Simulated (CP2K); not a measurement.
# C3H3ClO (SMILES O=C=CCCl): levels of theory compared

Wanted: a comparison of 3 runs (PM3, GFN2-xTB, IPEA1-xTB) of C3H3ClO. 

Program for the calculation: CP2K 2026.2.

4 further runs of the same task are left out: 4 set aside as unsound or not needed.

**1. The molecule**

The species is C3H3ClO (8 atoms), meant as a singlet with charge 0. SMILES: `O=C=CCCl`. The coordinates come from a GFN2-xTB relaxation. This is one conformer, not always the lowest.

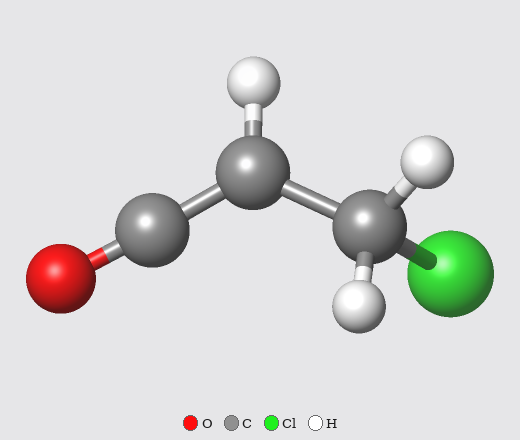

The structure, seen from a chosen angle (oxygen red, carbon grey, chlorine green, hydrogen white).

**2. A single-point energy at PM3 (run 1)**

The input, molecule.inp:

```
&GLOBAL
   PROJECT_NAME molecule
   RUN_TYPE ENERGY
   PRINT_LEVEL HIGH
&END
&FORCE_EVAL
   METHOD Quickstep
   &DFT
      CHARGE 0
      MULTIPLICITY 1
      &QS
         METHOD PM3
         EPS_DEFAULT 1.0E-10
         &SE
            &COULOMB
               CUTOFF [angstrom] 50
               RC_RANGE [angstrom] 0
            &END
            &EXCHANGE
               CUTOFF [angstrom] 50
               RC_RANGE [angstrom] 0
            &END
         &END
      &END
      &POISSON
         PERIODIC NONE
         POISSON_SOLVER ANALYTIC
      &END
      # self-consistent field
      &SCF
         SCF_GUESS ATOMIC
         EPS_SCF 1.0E-06
         MAX_SCF 80
         ADDED_MOS 4
         &DIAGONALIZATION
            ALGORITHM STANDARD
         &END
         &MIXING
            METHOD DIRECT_P_MIXING
            ALPHA 0.4
         &END
      &END
      &PRINT
         &MOMENTS
            PERIODIC F
            REFERENCE COM
            MAX_MOMENT 1
         &END
         &MO ON
            ENERGIES T
            OCCUPATION_NUMBERS T
            NDIGITS 6
            &EACH
               QS_SCF 0
            &END
            ADD_LAST NUMERIC
         &END
         &HIRSHFELD OFF
         &END
      &END
   &END
   # atoms, cell and kinds
   &SUBSYS
      # box in angstrom
      &CELL
         ABC [angstrom] 10.9 10.7 11.8
         PERIODIC NONE
      &END
      &COORD
         UNIT bohr
         O      1.1869370    -2.8723270     3.9666107
         C      1.0039170    -1.3040433     2.4482158
         C      0.9239627     0.4266624     0.7115764
         C     -0.6080383     0.2388047    -1.6354257
         Cl    -3.6132319     1.8473207    -1.2756974
         H      1.8383067     2.2052726     1.1023528
         H      0.3308155     1.1690413    -3.2124021
         H     -1.0626686    -1.7107313    -2.1052305
      &END
      &TOPOLOGY
         &CENTER_COORDINATES
         &END
      &END
   &END
&END
```

Command:

```
$ OMP_NUM_THREADS=1 cp2k.psmp -i molecule.inp > molecule.out 2>&1
```

Log:

```text
CP2K| version string:                                       CP2K version 2026.2
[...]
 GLOBAL| Method name                                                        CP2K
[...]
 GLOBAL| Run type                                                         ENERGY
[...]
                             - Atoms:                                          8
[...]
                             - Spherical basis functions:                     23
[...]
 Number of electrons:                                                         28
[...]
     1 P_Mix/Diag. 0.40E+00    0.0     0.75739718       -30.6027907232 -3.06E+01
[...]
    20 DIIS/Diag.  0.13E-06    0.0     0.00000050       -37.1592225949 -3.30E-12
  *** SCF run converged in    20 steps ***
  Core-core repulsion energy [eV]:                           1817.44598810951152
  Core Hamiltonian energy [eV]:                             -1561.53356304627869
  Two-electron integral energy [eV]:                        -2534.13258980916362
  Electronic energy [eV]:                                   -2828.59985795086050
  Total energy [eV]:                                        -1011.15386984134898
  Atomic reference energy [eV]:                              1010.29625896129562
  Heat of formation [kcal/mol]:                               -19.77697828755255
[...]
 *** WARNING in qs_scf_post_se.F:661 :: TOT_DENSITY_CUBE  not implemented ***
 *** for Semi-Empirical calculations!                                     ***
 *** WARNING in qs_scf_post_se.F:667 :: E_DENSITY_CUBE not implemented for ***
 *** Semi-Empirical calculations!                                          ***
[...]
 SE_DIPOLE| Moment [Debye]         -1.39644239       0.26859386       0.28180712
 SE_DIPOLE| Derivative [a.u.]       0.00000000       0.00000000       0.00000000
 *** WARNING in qs_scf_post_se.F:140 :: Printing of MO cube files not ***
 *** implemented for Semi-Empirical method.                           ***
 *** WARNING in qs_scf_post_se.F:154 :: DFT+U not available for ***
 *** Semi-Empirical method.                                     ***
 *** WARNING in qs_scf_post_se.F:161 :: Kinetic energy not available for ***
 *** Semi-Empirical method.                                              ***
 ENERGY| Total FORCE_EVAL ( QS ) energy [hartree]            -37.159222594911213
 *** WARNING in force_env_methods.F:472 :: To print the stress tensor ***
 *** switch on the virial evaluation with the keyword: STRESS_TENSOR  ***
[...]
```

Wall time 0.28 s (1 thread of Arm Neoverse V1, shared host).

**3. Energy and forces at GFN2-xTB (run 2)**

The input, cp2k_ase.py:

```python
import numpy as np
from ase import Atoms
from ase.calculators.cp2k import CP2K

atoms = Atoms(['O', 'C', 'C', 'C', 'Cl', 'H', 'H', 'H'],
              positions=[(0.628100, -1.519970, 2.099040),
                         (0.531250, -0.690070, 1.295540),
                         (0.488940, 0.225780, 0.376550),
                         (-0.321760, 0.126370, -0.865430),
                         (-1.912040, 0.977560, -0.675070),
                         (0.972790, 1.166980, 0.583340),
                         (0.175060, 0.618630, -1.699930),
                         (-0.562340, -0.905280, -1.114040)])
atoms.set_cell([18.9, 18.7, 19.8])
atoms.center()
inp = """
&FORCE_EVAL
   METHOD QUICKSTEP
   &DFT
      &QS
         METHOD XTB
         EPS_DEFAULT 1.0E-10
         &XTB
            GFN_TYPE TBLITE
            &TBLITE
               METHOD GFN2
            &END TBLITE
            CHECK_ATOMIC_CHARGES F
         &END XTB
      &END QS
      &POISSON
         PERIODIC NONE
         POISSON_SOLVER ANALYTIC
      &END POISSON
      &SCF
         SCF_GUESS ATOMIC
         EPS_SCF 1.0E-06
         MAX_SCF 150
         ADDED_MOS 2
         &DIAGONALIZATION
            ALGORITHM STANDARD
         &END DIAGONALIZATION
         &MIXING
            METHOD DIRECT_P_MIXING
            ALPHA 0.4
         &END MIXING
         &SMEAR ON
            METHOD FERMI_DIRAC
            ELECTRONIC_TEMPERATURE [K] 300
         &END SMEAR
      &END SCF
      &PRINT
         &MOMENTS
            PERIODIC F
            REFERENCE COM
            MAX_MOMENT 1
         &END MOMENTS
         &MO ON
            ENERGIES T
            OCCUPATION_NUMBERS T
            NDIGITS 6
            &EACH
               QS_SCF 0
            &END EACH
            ADD_LAST NUMERIC
         &END MO
         &HIRSHFELD OFF
         &END HIRSHFELD
      &END PRINT
   &END DFT
   &SUBSYS
   &END SUBSYS
&END FORCE_EVAL
"""
cp2k = CP2K(command="cp2k.psmp -s", label="mol", inp=inp, basis_set=None, basis_set_file=None, potential_file=None, pseudo_potential=None, xc=None, cutoff=None, max_scf=None, charge=None, uks=False,
            force_eval_method=None, print_level="LOW", poisson_solver=None, stress_tensor=False)
atoms.calc = cp2k
e = atoms.get_potential_energy()
f = atoms.get_forces()
print(f"energy = {e:.6f} eV")
print("forces (eV/angstrom):")
for s, v in zip(atoms.get_chemical_symbols(), f):
    print(f"{s:2s} {v[0]:10.5f} {v[1]:10.5f} {v[2]:10.5f}")
```

Command:

```
$ OMP_NUM_THREADS=1 python cp2k_ase.py
```

Log:

```text
energy = -449.608089 eV
forces (eV/angstrom):
O    -0.00226   -0.00772    0.00325
C     0.00184    0.00509   -0.00430
C     0.00225    0.00532    0.00060
C     0.00446    0.00281   -0.02048
Cl   -0.00082   -0.00024   -0.00178
H     0.00466    0.00308    0.00376
H    -0.01329   -0.01479    0.01890
H     0.00316    0.00645    0.00004
```

mol.out:

```text
CP2K| version string:                                       CP2K version 2026.2
 CP2K| Input file name                                                   mol.inp

[... 25 lines left out ...]
 *** WARNING in qs_kind_types.F:2330 :: Information provided in the input ***
[... 83 lines left out ...]
  Repulsive potential energy:                                   0.18769565514773
[... 4 lines left out ...]
  Electronic entropic energy:                                  -0.00000000000000
[... 5 lines left out ...]
 TB_DIPOLE| Dipole type                                             non-periodic
[... 3 lines left out ...]
 TB_DIPOLE| Derivative [a.u.]       0.00000000       0.00000000       0.00000000
[... 39 lines left out ...]
 -------------------------------------------------------------------------------
```

It took 0.93 s on 1 thread of Arm Neoverse V1, shared host.

**4. The energy at IPEA1-xTB (run 3)**

The input, molecule.xyz:

```xyz
8

O      0.628100    -1.519970     2.099040
C      0.531250    -0.690070     1.295540
C      0.488940     0.225780     0.376550
C     -0.321760     0.126370    -0.865430
Cl    -1.912040     0.977560    -0.675070
H      0.972790     1.166980     0.583340
H      0.175060     0.618630    -1.699930
H     -0.562340    -0.905280    -1.114040
```

The input, molecule.inp:

```
&GLOBAL
  PROJECT_NAME molecule
  RUN_TYPE ENERGY
  PRINT_LEVEL MEDIUM
&END GLOBAL
&FORCE_EVAL
  METHOD QS
  &DFT
    &QS
      METHOD XTB
      EPS_DEFAULT 1.0E-10
      &XTB
        GFN_TYPE TBLITE
        &TBLITE
          METHOD IPEA1
        &END TBLITE
        CHECK_ATOMIC_CHARGES F
      &END XTB
    &END QS
    &POISSON
      PERIODIC NONE
      POISSON_SOLVER ANALYTIC
    &END POISSON
    &SCF
      SCF_GUESS ATOMIC
      EPS_SCF 1.0E-06
      MAX_SCF 150
      ADDED_MOS 8
      &DIAGONALIZATION
        ALGORITHM STANDARD
      &END DIAGONALIZATION
      &MIXING
        METHOD DIRECT_P_MIXING
        ALPHA 0.4
      &END MIXING
      &SMEAR ON
        METHOD FERMI_DIRAC
        ELECTRONIC_TEMPERATURE [K] 300
      &END SMEAR
    &END SCF
    &PRINT
      &MOMENTS
        PERIODIC F
        REFERENCE COM
        MAX_MOMENT 1
      &END MOMENTS
      &MO ON
        ENERGIES T
        OCCUPATION_NUMBERS T
        NDIGITS 6
        &EACH
          QS_SCF 0
        &END EACH
        ADD_LAST NUMERIC
      &END MO
      &HIRSHFELD OFF
      &END HIRSHFELD
    &END PRINT
  &END DFT
  &SUBSYS
    &CELL
      ABC 18.9 18.7 19.8
      PERIODIC NONE
    &END CELL
    &TOPOLOGY
      COORD_FILE_NAME molecule.xyz
      COORD_FILE_FORMAT XYZ
      &CENTER_COORDINATES
      &END CENTER_COORDINATES
    &END TOPOLOGY
  &END SUBSYS
&END FORCE_EVAL
```

Command:

```
$ OMP_NUM_THREADS=1 cp2k.psmp -i molecule.inp -o molecule.out
```

Log:

```text
CP2K| version string:                                       CP2K version 2026.2
[...]
 GLOBAL| Method name                                                        CP2K
[...]
 GLOBAL| Run type                                                         ENERGY
[...]
                             - Atoms:                                          8
[...]
                             - Spherical basis functions:                     35
[...]
 Number of electrons:                                                         28
[...]
  *** SCF run converged in    18 steps ***
[...]
  Fermi energy:                                                -0.30045874458145
[...]
 TB_DIPOLE| Moment [Debye]          1.68868021       0.15840334      -0.99370835
 TB_DIPOLE| Derivative [a.u.]       0.00000000       0.00000000       0.00000000
[...]
 ENERGY| Total FORCE_EVAL ( QS ) energy [hartree]            -17.948121740735765
[...]
```

It took 0.28 s on 1 thread of Arm Neoverse V1, shared host.

**5. Overview of the runs**

| run | level | task | iteration cap | energy (Eh) | dipole moment (D) | HOMO energy (eV) | LUMO energy (eV) | wall time |
| --- | --- | --- | --- | --- | --- | --- | --- | --- |
| 1 | PM3 | energy | 80 | -37.159223 | 1.45 | -9.60 | 0.00 | 0.28 s |
| 2 | GFN2-xTB | gradient | 150 | -16.522794 | 2.18 | -10.96 | -7.60 | 0.93 s |
| 3 | IPEA1-xTB | energy | 150 | -17.948122 | 1.97 | -11.26 | -7.28 | 0.28 s |

**6. What came out**

```
                                        quantity         value
                             run 3: total energy  -17.94812 Eh
run 3: dipole moment (from atomic charges alone)        1.97 D
                              run 3: HOMO energy     -11.26 eV
                              run 3: LUMO energy      -7.28 eV
                            run 3: HOMO–LUMO gap       3.98 eV
```

In words: The dipole moment (its size) runs from 1.45 D (PM3) to 2.18 D (GFN2-xTB). Some of these are taken from atomic charges alone. The HOMO–LUMO gap runs from 3.36 eV (GFN2-xTB) to 9.61 eV (PM3). Force-field and semi-empirical energies have zeros of their own, so their totals don't compare. All runs together took 1.5 s, the longest 0.93 s.
